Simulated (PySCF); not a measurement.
# Geometry relaxation of H₂

The run: geometry relaxation of H₂. Method and program: RKS PBE0-D4/def2-TZVP, density fitting (PySCF 2.14.0).

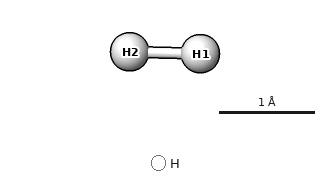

**Figure 1.** The structure as given in the input (ball-and-stick view, seen at a tilt; atoms are numbered from 1 in the order of the input). Bond lengths as drawn: H–H 0.75 Å.

## The input
```python
import json, numpy as np
from pyscf import gto, scf, dft, mp, cc
EV, BOHR = 27.211386245988, 0.529177210903
mol = gto.M(atom="""
H -1.310212 -2.445563 -1.130385
H -0.867808 -2.782544 -0.632517
""", basis="def2-tzvp", charge=0, spin=0, max_memory=8670, verbose=0)
def mean_field(mol, dm=None):
    mf = dft.RKS(mol, xc="pbe0").density_fit()
    mf.conv_tol = 1e-9; mf.grids.level = 4
    mf.kernel(dm0=dm)
    if not mf.converged: mf = mf.newton().run(mf.mo_coeff, mf.mo_occ)
    assert mf.converged
    return mf
def d4(mol):
    from pyscf.dispersion.dftd4 import DFTD4Dispersion
    real = gto.M(atom=[(mol.atom_pure_symbol(i), mol.atom_coord(i)) for i in range(2)], unit='B', charge=mol.charge, spin=None, basis='def2-svp', verbose=0)
    r = DFTD4Dispersion(real, xc="pbe0", atm=True).get_dispersion(grad=True); return r["energy"], r["gradient"]
def energy_and_gradient(mol, dm=None):
    mf = mean_field(mol, dm); e, g = d4(mol)
    return mf, (mf.e_tot + e) * EV, (mf.nuc_grad_method().kernel()[:2] + g) * EV / BOHR
out = {}
# rational-function steps on a BFGS-updated Hessian; the first Hessian (eV/A^2) comes from GFN2-xTB
H = np.load("h0.npy"); x = mol.atom_coords(unit="A").ravel(); dm = old = None; trust = 0.2; steps = []
for it in range(90):
    mol.set_geom_(x.reshape(-1, 3), unit="A"); mf, e, g = energy_and_gradient(mol, dm); g = g.ravel(); dm = mf.make_rdm1()
    print(f"relax step {it + 1}: E = {e:.6f} eV, largest force component {abs(g).max():.4f} eV/A", flush=True); steps.append([e, x.reshape(-1, 3).tolist(), (-g).reshape(-1, 3).tolist()])
    if abs(g).max() < 0.008: out['converged'] = True; break
    if old is not None:
        s, z = x - old[0], g - old[1]
        if s @ z > 1e-8: H = H + np.outer(z, z) / (s @ z) - np.outer(H @ s, H @ s) / (s @ H @ s)
        trust = max(0.03, trust / 2) if e > old[2] + 1e-4 else min(0.35, trust * 1.3)
    w, V = np.linalg.eigh(H); w = np.maximum(abs(w), 0.08); f = V.T @ g; M = np.diag(np.append(w, 0.0)); M[-1, :-1] = M[:-1, -1] = f
    dx = V @ (-f / (w - np.linalg.eigvalsh(M)[0])); big = np.linalg.norm(dx.reshape(-1, 3), axis=1).max(); dx *= min(1, trust / big)
    old = (x, g, e); x = x + dx
out.update(energy=e, forces=steps[-1][2], positions=steps[-1][1], steps=steps)
out['s2'] = mf.spin_square()[0]; out['nelec'] = mol.nelec
print(f"Total energy {out['energy']:.6f} eV, <S^2> {out['s2']:.4f}")
json.dump(out, open("out.json", "w"), default=float)
```

Command:
```bash
OMP_NUM_THREADS=4 python run.py
```

## The program's output
```
relax step 1: E = -31.790797 eV, largest force component 0.0094 eV/A
relax step 2: E = -31.790800 eV, largest force component 0.0012 eV/A
Total energy -31.790800 eV, <S^2> 0.0000
```

## Trajectory as extended XYZ (Å, eV, eV/Å), 2 frames, from step=1 to step=2
```
2
Properties=species:S:1:pos:R:3:forces:R:3 step=1 energy=-31.79080
H    -1.3102   -2.4456   -1.1304    0.0083  -0.0064   0.0094
H    -0.8678   -2.7825   -0.6325   -0.0083   0.0064  -0.0094
2
Properties=species:S:1:pos:R:3:forces:R:3 step=2 energy=-31.79080
H    -1.3101   -2.4457   -1.1302   -0.0010   0.0008  -0.0012
H    -0.8679   -2.7824   -0.6327    0.0010  -0.0008   0.0012
```

## Key numbers

- outcome: converged
- total energy: −31.7908 eV
- largest force (length of the vector) at the end: 0.002 eV/Å
- hardware: 4 threads of Arm Neoverse V2, 23 GiB of memory available, shared host
- wall time: 0.9 s (CPU time 1.1 s)
- peak memory: 0.17 GiB
